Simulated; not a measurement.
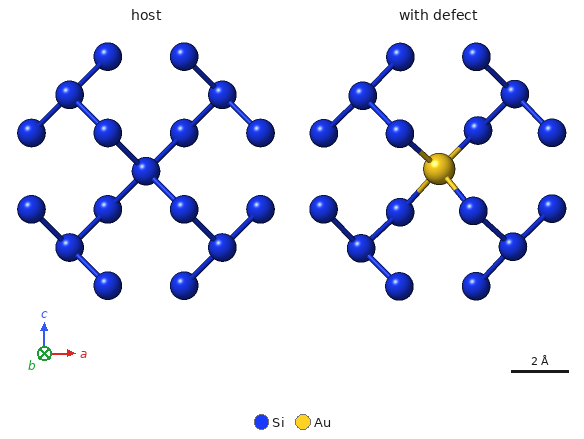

Left: perfect Si. Right: the same region with one point defect, after relaxing the atoms in a supercell of 64 sites. The picture is a ball-and-stick view of the atoms within 4.6 Å of one point, in a slice 3.4 Å thick across the line of sight, seen along the b axis.

Level of theory: DFT, HSE06, PAW, plane waves. (plane-wave cutoff 420 eV; k-point mesh 1 × 1 × 1; mesh shifted by (0.25, 0.25, 0.25); collinear spin) Fermi-Dirac smearing of 0.01 eV. The axes drawn are those of the host's conventional cell.

Q: What kind of defect was made?

A: A silicon atom is replaced by gold.

The charge state of the cell is 0.

Q: What does the relaxation do around it?

A: In the host the Si atom has 4 Si at 2.35 Å; the Au atom ends with 4 Si at 2.38 to 2.43 Å. Of the host's atoms, a silicon atom moves furthest from its site, by 0.14 Å. The Au atom itself moves 0.12 Å from where it was put.

Time and hardware: the HSE06 relaxation behind this (64 atoms in its input) took 55 s on one NVIDIA GB300 GPU, with 8 threads of Arm Neoverse V2. The machine was shared, so the time is rough. The program was a development build.
